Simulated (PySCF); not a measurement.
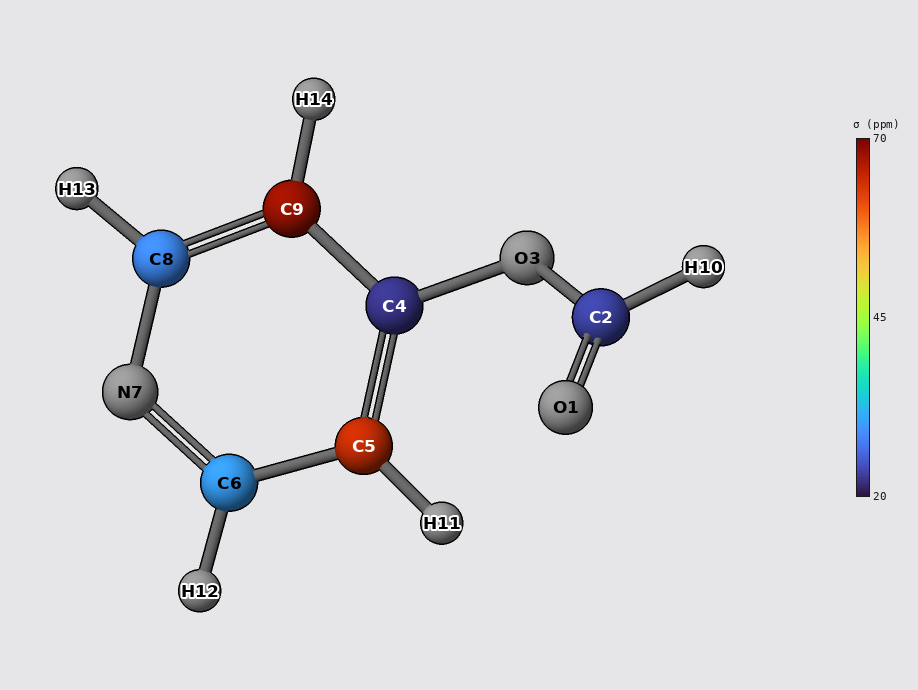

Atoms are coloured by their isotropic NMR shieldings (C only, the others grey). Geometry: an image of a reaction path computed with GFN2-xTB, not a minimum. Method: GIAO PBE0/pcSseg-1 NMR shielding, non-relativistic, gas phase (PySCF 2.14.0).

### Which C atom is the most shielded (lowest chemical shift)?

C9 (67.2 ppm).

### Which C atom is the least shielded (highest chemical shift)?

C4 (22.8 ppm).

### How wide is the range of C shifts?

44.4 ppm.

Give the isotropic NMR shieldings of the C atoms atom by atom.

```csv
atom,σ (ppm)
C2,23.8
C4,22.8
C5,63.6
C6,30.7
C8,29.4
C9,67.2
```

Timing: the PBE0/pcSseg-1 NMR shielding run behind this (14 atoms in its input) took 21 s (wall time) on one thread (processor not recorded).
